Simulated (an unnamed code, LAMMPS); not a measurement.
# How settings change the result for glassy 40SiO2-28Al2O3-16Li2O-16SrO (mol %) (85 atoms), part 2 of 3

One fixed geometry of glassy 40SiO2-28Al2O3-16Li2O-16SrO (mol %) (85 atoms) is solved on a ladder of settings. A setting counts as converged where the r.m.s. difference of forces stays under 1 % of the r.m.s. force.

unnamed code; Kohn-Sham DFT, PBE, PAW (set soft_2), plane waves.

The cell: 10 Si, 14 Al, 8 Li, 4 Sr and 49 O. The quench rate of 6 K/ps far exceeds what a furnace or splat quench reaches. The network of bonds at the start is that of the classical potential that made the cell. Sampling is at Γ alone, for a cell whose shortest periodic width is 10 Å.

So far. Step 3 (Plane-wave single point): The r.m.s. force component of 0.83 eV/Å and the pressure of 9.6 GPa set the scale for the differences below.

## (4) Functional HSE06

HSE06 mixes in a quarter of exact exchange at short range, which counters self-interaction, at a higher cost.

This step: Kohn-Sham DFT, HSE06, PAW (set soft_2), plane waves (unnamed code).

Contents of input.yaml:

```yaml
crystal:
  lattice:
    - [9.7755, 0.0, 0.0]
    - [0.0, 9.7755, 0.0]
    - [0.0, 0.0, 9.7755]
  atoms:
    [... the 85 atom lines of step 3 ...]
kpoints:
  mp_grid: { grid: [1, 1, 1] }
hamiltonian:
  xc: hse06
scf:
  occupations: { method: fixed }
output:
  forces: true
  stress: true
  populations: true
  dos:
    method: { smearing: { sigma: 0.15 } }
    de: 0.1
    projected: { site_lists: { Al: [Al], Li: [Li], O: [O], Si: [Si], Sr: [Sr] } }
  eigenvalues: true
```

Command:

```sh
> dft run input.yaml --threads 4 --pin off --max-ram 8192MiB --backend cpu --events-out ev --progress --plain --runs-dir out
```

What it wrote:

```text
Warning: output.stress: scf.convergence.dr2_threshold = 1e-7 eV (the SCF's general default) is looser than the 1.6e-9 eV advised for a printed stress (1e-10 eV for each atom of the cell: 85, of which 16 are counted). What an SCF threshold leaves in a stress goes as its square root, and in the free energy as the threshold itself, and one threshold admits the most on a small cell: [...]
Warning: output.stress: scf.exx.energy_threshold = 1e-6 eV is looser than the 1.6e-7 eV advised for a stress under a hybrid functional (1e-8 eV for each atom of the cell: 85, of which 16 are counted). Every SCF of the exchange loop can meet its threshold on dr2 while the loop round them stops early: [...]
exact exchange: scf.exx.singularity resolves to wigner_seitz, which cuts the screened interaction at the faces of the exchange supercell's Wigner-Seitz cell, so that each pair interacts once, at the shortest of its separations (the periodic images that this leaves out come, [...]
[...]
davidson cushion auto → on  (no smearing: the cushion is to keep the highest requested band from converging to the state above it; pin scf.eigensolver.cushion to override)
Crystal: 85 atoms, lattice volume = 934.151 Å³
Basis set: ecut = 420 eV, 18277 PW (Γ), exchange–correlation on 144×144×144 points (8 copies of the dense FFT grid, shifted against one another)
Bands: 305, of which v1, the nominal top of the filled ones, is band 220 counted from 1 (219 counted from 0)
Symmetry: 1 space group operations
[...]
k-points: 1
[...]
SCF iter   1: F=—  HF=-57608.357620 eV  |F-HF|=—  |Δ(HF+E_count)|=         —  Δρ=2.16e-3  dr2=4.18e-2  ethr=1.77e-3  ⟨swp⟩=10.0  Hψ=1845  notcnv=0
[...]
SCF iter   3: F=-57608.383710 eV  HF=-57608.382130 eV  |F-HF|=1.58e-3  |Δ(HF+E_count)|=   7.93e-5  Δρ=5.73e-4  dr2=1.46e-3  ethr=2.88e-6  ⟨swp⟩=3.0  Hψ=819  notcnv=0
SCF 1 stopped early in 3 iterations: F = -57608.383710 eV  dr2 = 1.46e-3
[...]
Exchange kernel: α = 0.2500, screened, ω = 0.2079 Å⁻¹, Wigner–Seitz truncation, v(0) = 894.5156 eV·Å³, q-mesh 1×1×1, nearest image of the exchange supercell L = 9.78 Å, pair-density grid 48×48×48, without the augmentation charges, whose exchange is taken in its separable form (sized by the pseudopotential files, [...]
Frozen-core exchange: fock
SCF iter   1: F=—  HF=-57626.529746 eV  |F-HF|=—  |Δ(HF+E_count)|=         —  Δρ=6.93e-3  dr2=3.80e-1  ethr=3.31e-6  ⟨swp⟩=10.0  Hψ=1683  notcnv=0
[...]
SCF iter   6: F=—  HF=-57626.527401 eV  |F-HF|=—  |Δ(HF+E_count)|=   1.76e-4  Δρ=1.14e-4  dr2=1.41e-4  ethr=1.66e-7  ⟨swp⟩=4.0  Hψ=854  notcnv=0
SCF iter   7: F=-57626.527368 eV  HF=-57626.527369 eV  |F-HF|=9.65e-7  |Δ(HF+E_count)|=   3.23e-5  Δρ=2.62e-5  dr2=4.98e-6  ethr=2.46e-8  ⟨swp⟩=4.0  Hψ=781  notcnv=0
SCF 2 stopped early in 7 iterations: F = -57626.527368 eV  dr2 = 4.98e-6
  Residual-converged pass: ⟨swp⟩=4.0  Hψ=931  notcnv=0  max |occ|·‖R‖ = 3.6e-6 eV (tolerance 6.7e-6 eV)  dr2=5.12e-6  dr2_onsite=4.69e-7  max |Δocc| = 0.0e0
hybrid outer 1: dexx = +1.474e-1 eV, tail = 1.20e-4 eV
[...]
Frozen-core exchange: fock
SCF iter   1: F=—  HF=-57626.526495 eV  |F-HF|=—  |Δ(HF+E_count)|=         —  Δρ=2.28e-5  dr2=2.88e-6  ethr=1.36e-7  ⟨swp⟩=5.0  Hψ=825  notcnv=0
[...]
SCF iter   4: F=-57626.526496 eV  HF=-57626.526496 eV  |F-HF|=7.57e-10  |Δ(HF+E_count)|=   2.37e-8  Δρ=1.17e-6  dr2=4.62e-9  ethr=2.43e-11  ⟨swp⟩=3.0  Hψ=851  notcnv=0
SCF 3 converged in 4 iterations: F = -57626.526496 eV  dr2 = 4.62e-9
[...]
hybrid outer 2: dexx = +9.416e-7 eV, tail = 2.41e-8 eV, Δε = 1.11e-3 eV (about 1.66e-5 eV left of the loop's levels), ΔF = 2.88e-3 eV/Å (tail 1.85e-4)
hybrid SCF converged: 2 outer / 11 inner (+3 warm-up), last move |dexx| = 9.42e-7 eV, tail = 2.41e-8 eV
Stability not checked: this state was not tested for a lower state beside it, because the functional holds exact exchange (a hybrid, or Hartree-Fock), whose exchange loop this test does not read (fock_operator; see scf.lower_state_search)
Free energy (F): -57626.526496 eV
Frozen-core exchange: fock
[...]
Internal energy: -57626.526496 eV  (E = F + TS)
E sigma→0 (E₀):  -57626.526496 eV
Fermi energy:    4.567056 eV
[...]
Σ components = -57626.526496   (vs F -57626.526496, Δ=7.28e-12)
--- Forces (eV/Å), atoms counted from 1 ---
  atom   1  Si    -0.87985987     0.73033954     0.27181262
  atom   2  Si     0.28346304    -0.42671921     0.04515050
  atom   3  Si    -1.78893258     0.86834530    -0.27041163
  atom   4  Si     1.22463996     0.15216097     0.60382928
[...]
atom  85  O      0.07786635     1.01121757    -1.50873525
  max |Σ_I F_I| component: 1.87e-4 eV/Å
--- Stress (GPa, compression-positive) ---
        4.223602       0.442112      -0.267654
        0.442118       3.964024       0.155431
       -0.267646       0.155438       5.244329
  P = ⅓ Tr σ = 4.4773 GPa (44.773 kbar)
--- Band table (eV) ---
[...]
--- Löwdin populations: 85 sites ---
  site symbol       q [e]
     0     Si      2.2569
     1     Si      2.2734
     2     Si      2.2458
[...]
84      O      6.9348
  spilling = 0.011179 (of n_electrons = 440.000000)
```

It took 2.7 min on 4 threads of Arm Neoverse V1, shared host; peak memory 2.6 GiB.

The program notes that the exchange threshold is loose for the stress and the SCF threshold is loose for the stress.

Forces differ from the reference by 146 meV/Å r.m.s., 18 % of their size; the pressure by -5.1 GPa and the gap by +1.7 eV. It took 2.7 min and 14 cycles; the reference's time can't be set against it, since the two runs asked for unlike analyses.

Numbers from this run:

```
free energy                                      : -57626.5265 eV
free energy per atom                             : -677.9591 eV/atom
SCF cycles                                       : 14
pressure                                         : 4.477 GPa
r.m.s. force component                           : 0.7384 eV/Å
longest force                                    : 2.899 eV/Å
Fermi energy                                     : 4.567 eV
gap (highest filled to lowest empty level) : 5.756 eV
spilling of the projection                       : 0.01118
```

Length of the force by element:

```csv
element,coordination,atoms,mean length of the force (eV/Å),spread,least,most
Al,all,14,0.903,0.454,0.272,1.81
Li,all,8,0.770,0.235,0.448,1.29
O,all,49,1.31,0.555,0.454,2.90
Si,all,10,1.24,0.439,0.514,2.01
Sr,all,4,0.805,0.309,0.565,1.33
```

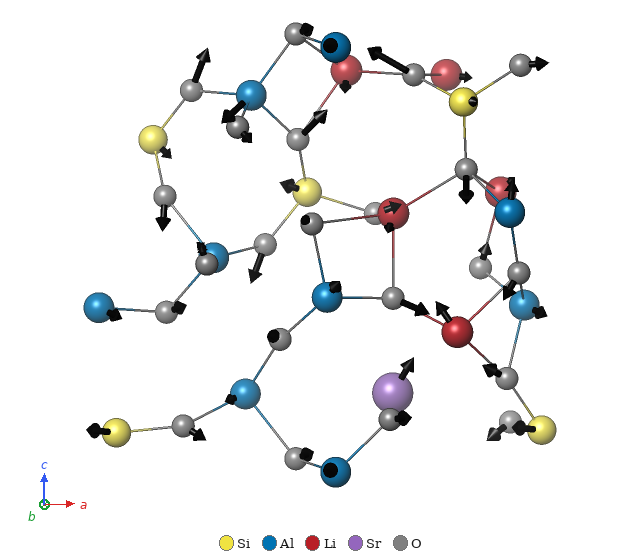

Forces as arrows; the longest in the cell is 2.90 eV/Å. Drawn is a slice 4 Å thick, seen along the normal of the ac plane.

Löwdin charges by element (they lack the spilled electrons, 0.058 e an atom on average):

```csv
element,coordination,atoms,mean charge (e),spread,least,most
Al,all,14,1.34,0.0313,1.29,1.39
Li,all,8,0.807,0.0191,0.78,0.834
O,all,49,-0.923,0.0641,-1.12,-0.818
Si,all,10,1.74,0.0269,1.68,1.78
Sr,all,4,1.87,0.0103,1.86,1.88
```

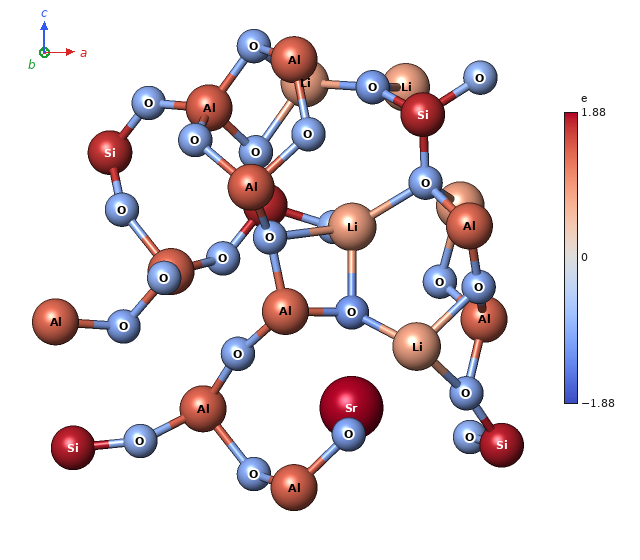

Atoms coloured by Löwdin charge. Drawn is a slice 4 Å thick, seen along the normal of the ac plane.

States in the cell by windows of 1 eV, zero at the Fermi level; the larger projections on atomic orbitals stand beside the total:

```csv
from (eV),to (eV),total,O p,Sr p
-18,-17,4.6,0.0,0.0
-17,-16,13.1,0.1,10.8
-16,-15,12.2,0.2,11.2
-15,-14,0.6,0.0,0.5
-14,-10,0.0,0.0,0.0
-10,-9,5.9,4.0,0.0
-9,-8,4.4,3.1,0.0
-8,-7,12.7,9.4,0.0
-7,-6,23.5,18.0,0.0
-6,-5,29.7,23.5,0.1
-5,-4,40.1,33.7,0.1
-4,-3,48.9,43.9,0.1
-3,-2,48.4,45.2,0.1
-2,-1,51.3,48.8,0.1
-1,0,27.6,26.5,0.0
0,1,1.7,1.6,0.0
1,5,0.0,0.0,0.0
```

With fixed occupations the program's Fermi level is the highest filled level; weight inside the gap is the broadening of levels at its edges.

Between -26 and -18 eV lie 91 more states.

The stored curve holds about 416 of the 440 electrons; the rest, give or take the few that broadening carries across the Fermi level, lie in deeper levels below its range.

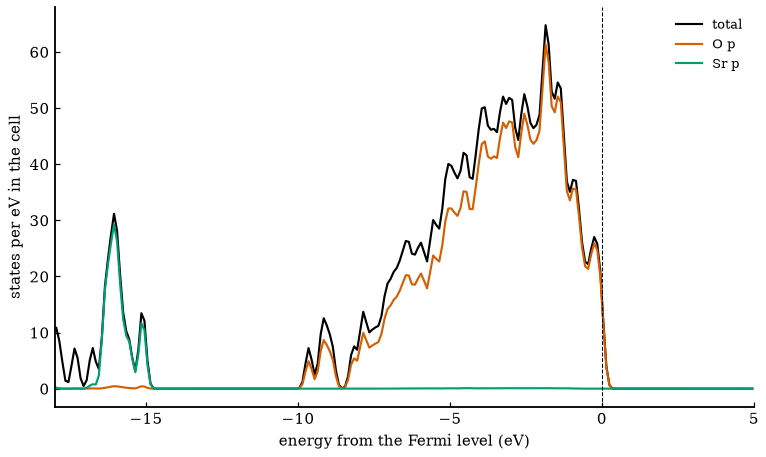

Total and projected density of states, with the broadening of the input.

The levels nearest the highest filled one (over half full), pooled over k-points and spins:

```csv
level less the highest filled one (eV),occupation
-0.347,2
-0.306,2
-0.232,2
-0.15,2
-0.0817,2
0,2
5.76,0
6.91,0
7.29,0
7.49,0
7.63,0
7.70,0
```

## (5) Functional BLYP

BLYP pairs Becke exchange with LYP correlation, a common choice for molecules and liquids; it tends to underbind solids.

This step: Kohn-Sham DFT, BLYP, PAW (set soft_2), plane waves (unnamed code).

input.yaml, as its differences from that of step 4:

```diff
@@ -10,3 +10,3 @@
 hamiltonian:
-  xc: hse06
+  xc: blyp
 scf:
```

What it wrote:

```text
[...]
Crystal: 85 atoms, lattice volume = 934.151 Å³
Basis set: ecut = 420 eV, 18277 PW (Γ), exchange–correlation on 144×144×144 points (8 copies of the dense FFT grid, shifted against one another)
Bands: 305, of which v1, the nominal top of the filled ones, is band 220 counted from 1 (219 counted from 0)
Symmetry: 1 space group operations
[...]
k-points: 1
[...]
SCF iter   1: F=—  HF=-57847.152276 eV  |F-HF|=—  |Δ(HF+E_count)|=         —  Δρ=1.71e-2  dr2=1.80e0  ethr=1.77e-3  ⟨swp⟩=6.0  Hψ=1107  notcnv=0  defer=83
[...]
SCF iter   8: F=—  HF=-57846.646468 eV  |F-HF|=—  |Δ(HF+E_count)|=   2.65e-8  Δρ=6.07e-6  dr2=3.25e-7  ethr=5.99e-10  ⟨swp⟩=2.0  Hψ=397  notcnv=0  defer=82
SCF iter   9: F=-57846.646468 eV  HF=-57846.646468 eV  |F-HF|=4.64e-8  |Δ(HF+E_count)|=   1.98e-7  Δρ=3.20e-6  dr2=7.66e-8  ethr=2.27e-11  ⟨swp⟩=17.0  Hψ=2166  notcnv=0
SCF 1 converged in 9 iterations: F = -57846.646468 eV  dr2 = 7.66e-8
[...]
SCF converged after 9 iterations
Free energy (F): -57846.646468 eV
[...]
Internal energy: -57846.646468 eV  (E = F + TS)
E sigma→0 (E₀):  -57846.646468 eV
Fermi energy:    6.089179 eV
[...]
Σ components = -57846.646468   (vs F -57846.646468, Δ=0.00e0)
--- Forces (eV/Å), atoms counted from 1 ---
  atom   1  Si    -0.71667584     0.68930797     0.28411431
  atom   2  Si     0.30283634    -0.36349222     0.09977686
  atom   3  Si    -1.64292431     0.73277149    -0.24403158
  atom   4  Si     1.13529795     0.20016028     0.52582078
[...]
atom  85  O     -0.02034519     1.28147571    -1.84447266
  max |Σ_I F_I| component: 5.81e-5 eV/Å
--- Stress (GPa, compression-positive) ---
       11.393095       0.396480      -0.309119
        0.396470      11.232744       0.188976
       -0.309143       0.188954      12.519932
  P = ⅓ Tr σ = 11.7153 GPa (117.153 kbar)
--- Band table (eV) ---
[...]
--- Löwdin populations: 85 sites ---
  site symbol       q [e]
     0     Si      2.2904
     1     Si      2.3019
     2     Si      2.2796
[...]
84      O      6.9220
  spilling = 0.010971 (of n_electrons = 440.000000)
```

Run time: 13 s. Hardware: 4 threads; peak memory 1.2 GiB.

Forces differ from the reference by 35 meV/Å r.m.s., 4.2 % of their size; the pressure by +2.1 GPa and the gap by +0.12 eV.

## (6) Support functions low

The cell is solved in localised support functions.

This step: Kohn-Sham DFT, PBE, PAW (set soft_2), localised support functions (low) (unnamed code).

input.yaml, as its differences from that of step 5:

```diff
@@ -10,5 +10,7 @@
 hamiltonian:
-  xc: blyp
+  xc: pbe
 scf:
   occupations: { method: fixed }
+  eigensolver: { kind: { support_functions: { accuracy: low } } }
+  max_iter: 150
 output:
```

What it wrote:

```text
Warning: scf.eigensolver.kind.support_functions: disabling space-group detection — the functions' gradient is summed over unrotated k-points, so no spatial operation reduces the k-mesh or symmetrises the density; time reversal is kept, so that k and −k are solved as one point where they differ and the mesh holds both, and exact exchange and, on two spinor components, a DFT+U term hold to it where the run has them: [...]
settings of this run that can trade accuracy for cost: scf.eigensolver.kind.support_functions; scf.eigensolver.kind.support_functions.accuracy: low [...]
[...]
Crystal: 85 atoms, lattice volume = 934.151 Å³
Basis set: ecut = 420 eV, 18277 PW (Γ), exchange–correlation on 144×144×144 points (8 copies of the dense FFT grid, shifted against one another)
Bands: 264, of which v1, the nominal top of the filled ones, is band 220 counted from 1 (219 counted from 0)
Symmetry: 1 space group operations
k-points: 1
[...]
SCF iter   1: F=—  HF=-57603.486612 eV  |F-HF|=—  |Δ(HF+E_count)|=         —  Δρ=1.14e-1  dr2=1.37e2  ethr=1.00e-1
[...]
SCF iter  11: F=—  HF=-57608.788482 eV  |F-HF|=—  |Δ(HF+E_count)|=   3.08e-3  Δρ=4.18e-5  dr2=2.58e-5  ethr=3.11e-8  κ⁻¹=1.5e-5(r=7)
SCF iter  12: F=-57608.790823 eV  HF=-57608.790826 eV  |F-HF|=2.75e-6  |Δ(HF+E_count)|=   2.34e-3  Δρ=2.56e-5  dr2=6.44e-6  ethr=5.87e-9
SCF 1 converged in 12 iterations: F = -57608.817680 eV  dr2 = 6.44e-6
[...]
output.dos: on the support functions the solved levels are converged up to 7.412 eV from the Fermi level, so that the curves end at 6.612 eV, below the run's highest bands: a larger scf.n_extra_bands or scf.max_iter (beside forces or a stress its default or more) can extend them
SCF converged after 12 iterations
[...]
Free energy (F): -57608.817680 eV
[...]
Internal energy: -57608.817680 eV  (E = F + TS)
E sigma→0 (E₀):  -57608.817680 eV
Fermi energy:    5.767651 eV
[...]
Σ components = -57608.817680   (vs F -57608.817680, Δ=0.00e0)
--- Forces (eV/Å), atoms counted from 1 ---
  atom   1  Si    -0.73592101     0.68286264     0.22751245
  atom   2  Si     0.32068637    -0.46399560     0.08854958
  atom   3  Si    -1.69157302     0.70138481    -0.27195355
  atom   4  Si     1.23340068     0.26259377     0.53208244
[...]
atom  85  O     -0.03780059     1.24879411    -1.84569555
  max |Σ_I F_I| component: 3.00e-3 eV/Å
--- Stress (GPa, compression-positive) ---
        9.209371       0.436765      -0.230358
        0.436775       9.158709       0.124283
       -0.230345       0.124292      10.397954
  P = ⅓ Tr σ = 9.5887 GPa (95.887 kbar)
--- Band table (eV) ---
[...]
--- Löwdin populations: 85 sites ---
  site symbol       q [e]
     0     Si      2.3188
     1     Si      2.3316
     2     Si      2.3070
[...]
84      O      6.9073
  spilling = 0.011246 (of n_electrons = 440.000000)
[...]
```

Run time: 1.9 min. Hardware: 4 threads; peak memory 2.3 GiB.

The program notes that the band table was not solved further than the SCF left it and it switched symmetry off.

Keys that differ from the reference: support_functions.accuracy = "low" and scf.max_iter = 150.

Forces differ from the reference by 0.70 meV/Å r.m.s., 0.084 % of their size, well within a tolerance of 1 %; the energy by -4.3 meV/atom. It took 1.9 min and 12 cycles; the reference's time can't be set against it, since the two runs asked for unlike analyses.

## (7) Own harder PAW set (930 eV)

Another set of potentials is tried, to see how much of the result hangs on them. The valence count goes from 440 to 552 electrons, so the frozen core changes too. Besides, the cutoff goes from 420 to 930 eV.

This step: Kohn-Sham DFT, PBE, PAW (dft set), plane waves (unnamed code).

input.yaml, the sections that differ from step 6:

```yaml
hamiltonian:
  xc: pbe
  pseudopotentials: { kind: paw, source: dft }
scf:
  occupations: { method: fixed }
output:
  forces: true
  stress: true
  populations: true
  dos:
    method: { smearing: { sigma: 0.08 } }
    de: 0.1
    projected: { site_lists: { Al: [Al], Li: [Li], O: [O], Si: [Si], Sr: [Sr] } }
  eigenvalues: true
# crystal, kpoints: as in step 6
```

What it wrote:

```text
[...]
Crystal: 85 atoms, lattice volume = 934.151 Å³
Basis set: ecut = 930 eV, 60245 PW (Γ), exchange–correlation on 240×240×240 points (8 copies of the dense FFT grid, shifted against one another)
Bands: 361, of which v1, the nominal top of the filled ones, is band 276 counted from 1 (275 counted from 0)
Symmetry: 1 space group operations
[...]
k-points: 1
[...]
SCF iter   1: F=—  HF=-84157.922686 eV  |F-HF|=—  |Δ(HF+E_count)|=         —  Δρ=1.03e-1  dr2=1.10e2  ethr=3.10e-3  ⟨swp⟩=6.0  Hψ=1753  notcnv=0  defer=80
[...]
SCF iter  11: F=—  HF=-84120.055588 eV  |F-HF|=—  |Δ(HF+E_count)|=   1.50e-7  Δρ=9.19e-6  dr2=6.76e-7  ethr=7.15e-10  ⟨swp⟩=2.0  Hψ=490  notcnv=0  defer=80
SCF iter  12: F=-84120.055588 eV  HF=-84120.055588 eV  |F-HF|=4.08e-8  |Δ(HF+E_count)|=   2.53e-7  Δρ=2.80e-6  dr2=7.90e-8  ethr=1.81e-11  ⟨swp⟩=15.0  Hψ=2572  notcnv=0
SCF 1 converged in 12 iterations: F = -84120.055588 eV  dr2 = 7.90e-8
[...]
SCF converged after 12 iterations
Free energy (F): -84120.055588 eV
[...]
Internal energy: -84120.055588 eV  (E = F + TS)
E sigma→0 (E₀):  -84120.055588 eV
Fermi energy:    6.249445 eV
[...]
Σ components = -84120.055588   (vs F -84120.055588, Δ=0.00e0)
--- Forces (eV/Å), atoms counted from 1 ---
  atom   1  Si    -0.74082151     0.68683618     0.22397007
  atom   2  Si     0.31067854    -0.45662293     0.08941936
  atom   3  Si    -1.68675509     0.70316494    -0.26226414
  atom   4  Si     1.22228779     0.25153236     0.53251218
[...]
atom  85  O     -0.03422749     1.24672617    -1.83278603
  max |Σ_I F_I| component: 9.22e-5 eV/Å
--- Stress (GPa, compression-positive) ---
        9.176432       0.441328      -0.229032
        0.441328       9.125986       0.121300
       -0.229032       0.121300      10.366416
  P = ⅓ Tr σ = 9.5563 GPa (95.563 kbar)
--- Band table (eV) ---
[...]
--- Löwdin populations: 85 sites ---
  site symbol       q [e]
     0     Si      2.2581
     1     Si      2.2680
     2     Si      2.2507
[...]
84      O      6.9146
  spilling = 0.008841 (of n_electrons = 552.000000)
```

The job ended after 54 s (4 threads; peak memory 3.9 GiB; 3.5 min of CPU time).

Keys that differ from the reference: hamiltonian.pseudopotentials.kind = "paw" and hamiltonian.pseudopotentials.source = "dft".

Forces differ from the reference by 6.5 meV/Å r.m.s., 0.78 % of their size; the pressure by -0.026 GPa and the gap by +0.011 eV. It took 54 s and 12 cycles; the reference's time can't be set against it, since the two runs asked for unlike analyses.

(Part 2 of 3 ends here.)

[Logs are printed without paths, hosts, clocks, repeated set-up lines and the standing remarks that a program may print on its own settings, such as how far it seeks lower states.]

[Hosts, paths, dates, database ids (printed as entryN), source tags and the programs' standing remarks are cut or masked in the printed files.]
